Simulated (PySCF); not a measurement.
## Geometry relaxation, with input and output: C10H14Cl2SSi (part 1 of 2)

The run: geometry relaxation of C10H14Cl2SSi. Method and program: PBE0-D3(BJ)/def2-SVP geometry optimisation, gas phase (PySCF 2.14.0).

Figures and captions count atoms from 1; PySCF's output counts them from 0.

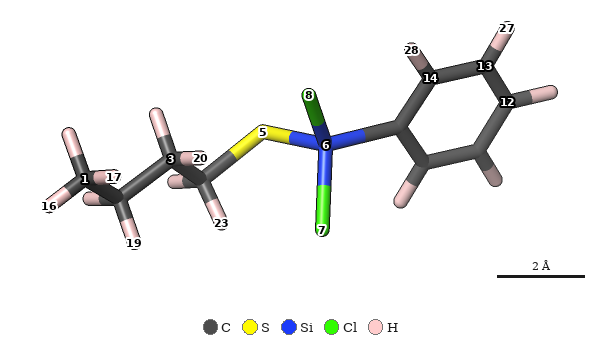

**Figure 1.** The starting structure (stick view, seen at a tilt; atoms are numbered from 1 in the order of the input). Bond lengths as drawn: Cl–Si 2.04 Å, C–C 1.38 to 1.54 Å, C–H 1.05 to 1.12 Å, C–S 1.86 Å, C–Si 1.88 Å and S–Si 2.16 Å.

### Input
```
{"job": {"xc": "PBE0", "basis": "def2-SVP", "d3": "d3bj", "grid": 1, "shake": 0.01, "kind": "geom"}, "charge": 0, "multiplicity": 1}
C      5.077690     0.715840    -0.220220
C      4.123680    -0.402760     0.175840
C      2.731820     0.116310     0.582010
C      1.869860    -1.021980     0.985870
S      0.208510    -0.455960     1.601500
Si    -0.757190     0.287980    -0.175650
Cl    -0.179870    -0.867740    -1.756660
Cl    -0.210870     2.205610    -0.599460
C     -2.615840     0.159800     0.107040
C     -3.230040    -1.098550     0.154340
C     -4.599520    -1.211730     0.349170
C     -5.361060    -0.070260     0.492500
C     -4.799480     1.187760     0.426340
C     -3.423480     1.291260     0.246340
H      5.201760     1.413170     0.609560
H      6.026010     0.368160    -0.521770
H      4.637730     1.314200    -1.056980
H      4.562300    -0.946650     1.014600
H      4.013340    -1.097960    -0.657370
H      2.285540     0.675120    -0.238830
H      2.835930     0.809830     1.420860
H      2.265320    -1.609860     1.810880
H      1.659130    -1.687220     0.133060
H     -2.632970    -1.984270     0.026180
H     -5.032760    -2.197870     0.383330
H     -6.442880    -0.144680     0.638180
H     -5.373380     2.051840     0.569210
H     -2.945300     2.275010     0.212660
```

The first line tells a small driver script what to run in PySCF; the rest is the geometry in Å.

Run as:
```bash
OMP_NUM_THREADS=2 python <driver script> task.json out
```

### Log
```
step   0  E = -1995.95198660  max force = 0.041172
step   1  E = -1995.96036754  max force = 0.009800
step   2  E = -1995.96079062  max force = 0.005192
step   3  E = -1995.96071830  max force = 0.004643
step   4  E = -1995.96102716  max force = 0.001609
step   5  E = -1995.96106297  max force = 0.001777
step   6  E = -1995.96109852  max force = 0.000439
step   7  E = -1995.96110569  max force = 0.001533
step   8  E = -1995.96112569  max force = 0.001261
step   9  E = -1995.96114627  max force = 0.000694
step  10  E = -1995.96116361  max force = 0.000485
step  11  E = -1995.96116805  max force = 0.001205
step  12  E = -1995.96118045  max force = 0.001417
step  13  E = -1995.96120115  max force = 0.000625
step  14  E = -1995.96121348  max force = 0.000559
step  15  E = -1995.96122248  max force = 0.000237
optimisation converged
```

### Trajectory as extended XYZ (Å, eV, eV/Å), 16 frames, from step=0 to step=15
```
28
Properties=species:S:1:pos:R:3:forces:R:3 step=0 energy=-54312.61998
C     5.0777    0.7158   -0.2202   -2.1172   0.8404  -0.1554
C     4.1237   -0.4028    0.1758   -0.1490   0.9081  -0.0459
C     2.7318    0.1163    0.5820    1.4409  -0.2789   0.0735
C     1.8699   -1.0220    0.9859   -1.6166   0.0462  -0.3469
S     0.2085   -0.4560    1.6015   -0.0937  -0.0844  -0.3527
Si   -0.7572    0.2880   -0.1757   -0.4511  -0.5981   1.2355
Cl   -0.1799   -0.8677   -1.7567    0.1143  -0.3108  -0.4664
Cl   -0.2109    2.2056   -0.5995    0.0515   0.5449  -0.1635
C    -2.6158    0.1598    0.1070    0.3215   0.0865  -0.2346
C    -3.2300   -1.0985    0.1543    0.0436   0.3761  -0.0057
C    -4.5995   -1.2117    0.3492    0.6726  -0.0873  -0.0786
C    -5.3611   -0.0703    0.4925   -1.2151   0.0387   0.0168
C    -4.7995    1.1878    0.4263    1.5499  -1.0942   0.0206
C    -3.4235    1.2913    0.2463    0.3875   0.4724  -0.0555
H     5.2018    1.4132    0.6096    0.1592   0.2217   0.2922
H     6.0260    0.3682   -0.5218    1.5528  -0.6245  -0.4777
H     4.6377    1.3142   -1.0570    0.2931  -0.2973   0.3127
H     4.5623   -0.9466    1.0146    0.0662  -0.3552   0.2645
H     4.0133   -1.0980   -0.6574   -0.0225  -0.3705  -0.2508
H     2.2855    0.6751   -0.2388   -0.1771   0.2015  -0.3518
H     2.8359    0.8098    1.4209    0.0053   0.2818   0.2005
H     2.2653   -1.6099    1.8109    0.2325  -0.1909   0.2939
H     1.6591   -1.6872    0.1331    0.1471  -0.1156   0.1207
H    -2.6330   -1.9843    0.0262    0.3378  -0.5811  -0.0337
H    -5.0328   -2.1979    0.3833   -0.3746  -0.4201   0.0423
H    -6.4429   -0.1447    0.6382    0.0088  -0.1190   0.0394
H    -5.3734    2.0518    0.5692   -1.0612   1.4619   0.1266
H    -2.9453    2.2750    0.2127   -0.1067   0.0477  -0.0201
28
Properties=species:S:1:pos:R:3:forces:R:3 step=1 energy=-54312.84804
C     5.0031    0.9213   -0.2437    0.5039  -0.1288  -0.0811
C     4.1452   -0.2571    0.1710   -0.1176  -0.1924   0.0389
C     2.7386    0.1534    0.5868   -0.1825   0.0688  -0.0034
C     1.8706   -1.0383    0.9560    0.1608  -0.0339   0.0651
S     0.1833   -0.6491    1.5598    0.0969   0.0534   0.0431
Si   -0.7622    0.1076   -0.1661   -0.0327   0.2377  -0.4017
Cl   -0.2096   -1.0615   -1.8023   -0.0641   0.1019   0.1797
Cl   -0.2183    2.0586   -0.6636    0.0145  -0.1968   0.0829
C    -2.6020    0.0780    0.0748    0.0989  -0.1146   0.0480
C    -3.2340   -1.1730    0.1467    0.0763  -0.0771  -0.0340
C    -4.6032   -1.2621    0.3649   -0.1466  -0.0326   0.0002
C    -5.3600   -0.1000    0.5253    0.1423  -0.1234   0.0251
C    -4.7381    1.1436    0.4612   -0.3264   0.4477   0.1086
C    -3.3686    1.2396    0.2303    0.0408  -0.0510   0.0062
H     5.1205    1.6443    0.5786   -0.0108   0.0140   0.0046
H     6.0216    0.5930   -0.5490   -0.3522   0.1288   0.1167
H     4.5611    1.4541   -1.0964   -0.0512   0.0677  -0.0689
H     4.6234   -0.8011    1.0067    0.0152   0.0245  -0.0489
H     4.0769   -0.9820   -0.6623    0.0204   0.0472   0.0518
H     2.2607    0.7119   -0.2386    0.0488  -0.0255   0.0594
H     2.7851    0.8524    1.4392   -0.0160   0.0126  -0.0028
H     2.3178   -1.6070    1.7889   -0.0325   0.0323  -0.0442
H     1.7735   -1.7267    0.1059   -0.0336  -0.0728  -0.0567
H    -2.6461   -2.0888    0.0229   -0.0374   0.0400   0.0144
H    -5.0846   -2.2425    0.4108    0.0040   0.0224   0.0090
H    -6.4324   -0.1688    0.7123   -0.0664   0.0099  -0.0089
H    -5.3369    2.0587    0.6091    0.2217  -0.2779  -0.1013
H    -2.8925    2.2205    0.1736    0.0258   0.0180  -0.0014
28
Properties=species:S:1:pos:R:3:forces:R:3 step=2 energy=-54312.85955
C     4.9968    0.9826   -0.1900    0.1073  -0.0229  -0.0418
C     4.1538   -0.2285    0.1737   -0.0244  -0.0028   0.0148
C     2.7315    0.1425    0.5747   -0.0014  -0.0049  -0.0054
C     1.8896   -1.0765    0.9022    0.0257  -0.0074   0.0050
S     0.1984   -0.7064    1.5013   -0.0178   0.0212   0.0435
Si   -0.7677    0.0402   -0.2226    0.0022   0.0262  -0.1851
Cl   -0.2543   -1.1512   -1.8460   -0.0320   0.0580   0.0816
Cl   -0.1994    1.9730   -0.7354   -0.0108  -0.0994   0.0333
C    -2.6003    0.0195    0.0621   -0.1605  -0.0613   0.0739
C    -3.2768   -1.2074    0.1691    0.0697  -0.0235  -0.0162
C    -4.6460   -1.2393    0.4170    0.0489   0.0737  -0.0056
C    -5.3525   -0.0451    0.5674   -0.1821  -0.0035   0.0314
C    -4.7031    1.1837    0.4657    0.0930  -0.2044  -0.0011
C    -3.3331    1.2038    0.2128    0.1065   0.2670  -0.0398
H     5.0801    1.6824    0.6566   -0.0159   0.0056   0.0015
H     6.0197    0.6915   -0.4808   -0.0602   0.0147   0.0197
H     4.5572    1.5357   -1.0355   -0.0085   0.0014   0.0148
H     4.6326   -0.7840    0.9997    0.0080   0.0032  -0.0052
H     4.1185   -0.9289   -0.6795    0.0049   0.0094  -0.0014
H     2.2570    0.7121   -0.2419    0.0169  -0.0118   0.0066
H     2.7477    0.8205    1.4452   -0.0078  -0.0003  -0.0037
H     2.3350   -1.6513    1.7294    0.0013  -0.0073  -0.0107
H     1.8059   -1.7542    0.0386   -0.0047   0.0103  -0.0025
H    -2.7280   -2.1463    0.0527   -0.0002  -0.0003   0.0004
H    -5.1648   -2.1979    0.4930    0.0003   0.0122   0.0062
H    -6.4267   -0.0742    0.7655   -0.0202  -0.0116   0.0011
H    -5.2589    2.1188    0.5843    0.0510  -0.0631  -0.0186
H    -2.8190    2.1639    0.1237    0.0109   0.0216   0.0033
28
Properties=species:S:1:pos:R:3:forces:R:3 step=3 energy=-54312.85759
C     5.0201    1.0017   -0.1286   -0.2221   0.0534   0.0090
C     4.1663   -0.2213    0.1772    0.0421   0.1147   0.0071
C     2.7351    0.1391    0.5576    0.1110  -0.0362   0.0080
C     1.8898   -1.0871    0.8395   -0.0775   0.0131  -0.0302
S     0.1974   -0.7125    1.4339   -0.0598  -0.0017   0.0233
Si   -0.7899    0.0184   -0.2898    0.0601  -0.0976   0.0281
Cl   -0.3288   -1.2058   -1.8948    0.0099  -0.0009  -0.0280
Cl   -0.1947    1.9265   -0.8343   -0.0171   0.0105  -0.0071
C    -2.6126    0.0171    0.0464   -0.0107  -0.0050   0.0224
C    -3.2925   -1.2045    0.1943    0.0040   0.0734   0.0105
C    -4.6561   -1.2296    0.4789    0.0101  -0.0588   0.0133
C    -5.3645   -0.0369    0.6230    0.2345   0.0495  -0.0832
C    -4.6897    1.1745    0.4728   -0.0552   0.1163   0.0056
C    -3.3250    1.2155    0.1888   -0.1399  -0.2387  -0.0070
H     5.0795    1.6738    0.7426   -0.0106  -0.0010  -0.0034
H     6.0434    0.7242   -0.4012    0.1780  -0.0630  -0.0522
H     4.5977    1.5849   -0.9651    0.0204  -0.0390   0.0527
H     4.6302   -0.8003    0.9945   -0.0036  -0.0178   0.0233
H     4.1524   -0.8938   -0.6969   -0.0049  -0.0183  -0.0384
H     2.2791    0.7309   -0.2512   -0.0223   0.0065  -0.0396
H     2.7325    0.7933    1.4462    0.0010  -0.0040  -0.0032
H     2.3223   -1.6799    1.6592    0.0185  -0.0401   0.0105
H     1.8099   -1.7484   -0.0392    0.0089   0.0590   0.0279
H    -2.7507   -2.1470    0.0834    0.0177  -0.0197  -0.0067
H    -5.1714   -2.1861    0.5882    0.0099  -0.0374  -0.0004
H    -6.4369   -0.0520    0.8408    0.0787   0.0187  -0.0042
H    -5.2355    2.1091    0.5697   -0.1314   0.1991   0.0473
H    -2.8143    2.1751    0.0670   -0.0497  -0.0347   0.0148
28
Properties=species:S:1:pos:R:3:forces:R:3 step=4 energy=-54312.86599
C     5.0364    0.9814   -0.1294   -0.0617   0.0154   0.0102
C     4.1688   -0.2301    0.1753    0.0101   0.0226   0.0079
C     2.7426    0.1459    0.5583    0.0235   0.0004   0.0128
C     1.8796   -1.0699    0.8390   -0.0239   0.0033   0.0011
S     0.1880   -0.6889    1.4366    0.0042   0.0131   0.0089
Si   -0.7989    0.0357   -0.2889    0.0273   0.0029  -0.0105
Cl   -0.3331   -1.1884   -1.8941    0.0035   0.0035  -0.0061
Cl   -0.2146    1.9464   -0.8391    0.0064  -0.0053   0.0047
C    -2.6228    0.0321    0.0458    0.0825   0.0023  -0.0056
C    -3.2766   -1.2015    0.1946   -0.0582   0.0827   0.0204
C    -4.6382   -1.2400    0.4805   -0.0013  -0.0130   0.0024
C    -5.3551   -0.0513    0.6218   -0.0453   0.0046   0.0059
C    -4.7146    1.1779    0.4747    0.0555  -0.0530  -0.0188
C    -3.3519    1.2213    0.1859   -0.0170  -0.0710  -0.0067
H     5.1051    1.6514    0.7427   -0.0016   0.0013  -0.0027
H     6.0591    0.6891   -0.4052    0.0472  -0.0190  -0.0140
H     4.6204    1.5695   -0.9633    0.0040  -0.0050   0.0066
H     4.6253   -0.8173    0.9917   -0.0041  -0.0091   0.0038
H     4.1451   -0.9007   -0.7013   -0.0018  -0.0052  -0.0106
H     2.2920    0.7448   -0.2496   -0.0160   0.0017  -0.0172
H     2.7496    0.7980    1.4484   -0.0004   0.0056  -0.0025
H     2.3084   -1.6727    1.6545    0.0021  -0.0223  -0.0062
H     1.7939   -1.7238   -0.0428   -0.0030   0.0181  -0.0020
H    -2.7197   -2.1359    0.0840    0.0039   0.0027   0.0002
H    -5.1436   -2.2018    0.5933   -0.0103  -0.0008   0.0024
H    -6.4244   -0.0843    0.8454    0.0054  -0.0021   0.0028
H    -5.2766    2.1071    0.5803   -0.0362   0.0391   0.0131
H    -2.8511    2.1851    0.0639    0.0051  -0.0135  -0.0003
28
Properties=species:S:1:pos:R:3:forces:R:3 step=5 energy=-54312.86697
C     5.0362    0.9906   -0.1261    0.0378  -0.0114   0.0026
C     4.1699   -0.2231    0.1686   -0.0061  -0.0193   0.0033
C     2.7456    0.1486    0.5616   -0.0144   0.0131   0.0080
C     1.8826   -1.0702    0.8318    0.0155  -0.0054   0.0171
S     0.1929   -0.6981    1.4383    0.0090   0.0192   0.0079
Si   -0.7938    0.0217   -0.2879   -0.0178  -0.0228  -0.0223
Cl   -0.3236   -1.2023   -1.8927   -0.0071   0.0119   0.0060
Cl   -0.2125    1.9331   -0.8404   -0.0006  -0.0145   0.0071
C    -2.6189    0.0167    0.0462   -0.0599   0.0158   0.0122
C    -3.2900   -1.2052    0.2063    0.0456  -0.0914  -0.0013
C    -4.6520   -1.2361    0.4922    0.0060   0.0301  -0.0034
C    -5.3618   -0.0421    0.6243   -0.0002  -0.0058   0.0088
C    -4.7091    1.1791    0.4674   -0.0079  -0.0002   0.0011
C    -3.3462    1.2065    0.1776    0.0151   0.0826  -0.0066
H     5.1090    1.6512    0.7527    0.0023   0.0014  -0.0011
H     6.0595    0.6988   -0.4101   -0.0294   0.0111   0.0088
H     4.6176    1.5873   -0.9515   -0.0040   0.0088  -0.0132
H     4.6281   -0.8208    0.9768   -0.0014  -0.0008  -0.0070
H     4.1417   -0.8840   -0.7160    0.0006   0.0043   0.0052
H     2.2902    0.7559   -0.2384    0.0022  -0.0083   0.0052
H     2.7568    0.7911    1.4586   -0.0021   0.0063  -0.0025
H     2.3146   -1.6861    1.6364   -0.0004  -0.0059  -0.0152
H     1.7936   -1.7103   -0.0589   -0.0035  -0.0037  -0.0134
H    -2.7409   -2.1454    0.1037   -0.0027  -0.0086   0.0030
H    -5.1628   -2.1945    0.6123    0.0084   0.0052  -0.0015
H    -6.4304   -0.0650    0.8508   -0.0115  -0.0006   0.0011
H    -5.2639    2.1158    0.5701    0.0254  -0.0297  -0.0086
H    -2.8394    2.1658    0.0491    0.0013   0.0185  -0.0013
28
Properties=species:S:1:pos:R:3:forces:R:3 step=6 energy=-54312.86793
C     5.0399    0.9973   -0.1086    0.0039  -0.0034   0.0037
C     4.1704   -0.2196    0.1647    0.0021  -0.0015  -0.0001
C     2.7459    0.1487    0.5601   -0.0007   0.0069   0.0069
C     1.8813   -1.0730    0.8109    0.0053  -0.0048   0.0095
S     0.1933   -0.7030    1.4223   -0.0022   0.0127   0.0033
Si   -0.7996    0.0109   -0.3034   -0.0132  -0.0209   0.0097
Cl   -0.3441   -1.2224   -1.9040   -0.0011   0.0017  -0.0096
Cl   -0.2118    1.9157   -0.8674    0.0023   0.0068  -0.0005
C    -2.6219    0.0144    0.0434   -0.0107   0.0081  -0.0007
C    -3.2892   -1.2078    0.2205    0.0029  -0.0057   0.0076
C    -4.6492   -1.2321    0.5161   -0.0077  -0.0162   0.0028
C    -5.3588   -0.0371    0.6402    0.0159   0.0025  -0.0018
C    -4.7070    1.1821    0.4649   -0.0052   0.0014   0.0015
C    -3.3461    1.2077    0.1663    0.0048   0.0226  -0.0088
H     5.1113    1.6441    0.7805    0.0020  -0.0003  -0.0008
H     6.0628    0.7085   -0.3940   -0.0048   0.0036   0.0010
H     4.6245    1.6081   -0.9258    0.0005   0.0006  -0.0048
H     4.6256   -0.8308    0.9643   -0.0009  -0.0015  -0.0032
H     4.1434   -0.8663   -0.7302   -0.0002   0.0021   0.0006
H     2.2923    0.7677   -0.2318    0.0013  -0.0060   0.0022
H     2.7560    0.7783    1.4661   -0.0010   0.0024  -0.0021
H     2.3117   -1.7024    1.6056    0.0021  -0.0072  -0.0104
H     1.7903   -1.6997   -0.0895    0.0007   0.0027  -0.0065
H    -2.7411   -2.1494    0.1248   -0.0030  -0.0002   0.0019
H    -5.1599   -2.1885    0.6504    0.0007  -0.0015   0.0002
H    -6.4262   -0.0576    0.8735   -0.0010  -0.0020   0.0004
H    -5.2610    2.1194    0.5593    0.0069  -0.0066  -0.0015
H    -2.8398    2.1656    0.0238    0.0003   0.0037  -0.0005
28
Properties=species:S:1:pos:R:3:forces:R:3 step=7 energy=-54312.86813
C     5.0608    1.0074   -0.0613   -0.0401   0.0097   0.0058
C     4.1772   -0.2119    0.1521    0.0097   0.0172  -0.0037
C     2.7540    0.1519    0.5566    0.0100   0.0006   0.0067
C     1.8790   -1.0723    0.7521   -0.0112  -0.0027  -0.0077
S     0.1946   -0.7079    1.3783   -0.0053   0.0023  -0.0110
Si   -0.8193   -0.0097   -0.3428   -0.0054  -0.0230   0.0574
Cl   -0.3986   -1.2626   -1.9358    0.0086  -0.0148  -0.0327
Cl   -0.2243    1.8818   -0.9366    0.0127   0.0346  -0.0064
C    -2.6346    0.0098    0.0363    0.0348  -0.0013  -0.0123
C    -3.2942   -1.2090    0.2633    0.0028   0.0002   0.0118
C    -4.6485   -1.2304    0.5849    0.0431   0.0592  -0.0122
C    -5.3539   -0.0307    0.6823   -0.0599   0.0028   0.0070
C    -4.7100    1.1847    0.4559    0.0090   0.0002  -0.0012
C    -3.3547    1.2085    0.1331   -0.0279  -0.0788  -0.0036
H     5.1327    1.6134    0.8562    0.0010  -0.0028   0.0001
H     6.0818    0.7218   -0.3528    0.0260  -0.0069  -0.0089
H     4.6565    1.6588   -0.8530    0.0058  -0.0095   0.0053
H     4.6221   -0.8635    0.9250   -0.0001  -0.0019   0.0027
H     4.1493   -0.8169   -0.7711   -0.0013  -0.0008  -0.0056
H     2.3081    0.8065   -0.2100   -0.0054   0.0032  -0.0059
H     2.7650    0.7432    1.4882    0.0023  -0.0049  -0.0001
H     2.3037   -1.7415    1.5164   -0.0003  -0.0073   0.0007
H     1.7818   -1.6580   -0.1755    0.0049   0.0091   0.0037
H    -2.7443   -2.1513    0.1883    0.0103   0.0018  -0.0030
H    -5.1543   -2.1828    0.7594   -0.0002   0.0051  -0.0004
H    -6.4173   -0.0446    0.9343    0.0012   0.0061   0.0013
H    -5.2660    2.1215    0.5283   -0.0236   0.0188   0.0089
H    -2.8535    2.1627   -0.0488   -0.0019  -0.0160   0.0032
```

Cost: the PBE0-D3(BJ)/def2-SVP geometry optimisation behind this (28 atoms in its input) took 9.3 min of wall time on 2 threads of Intel Xeon Platinum 8488C, with a peak memory of 2.3 GiB. The host was shared with other jobs, which can slow a run.
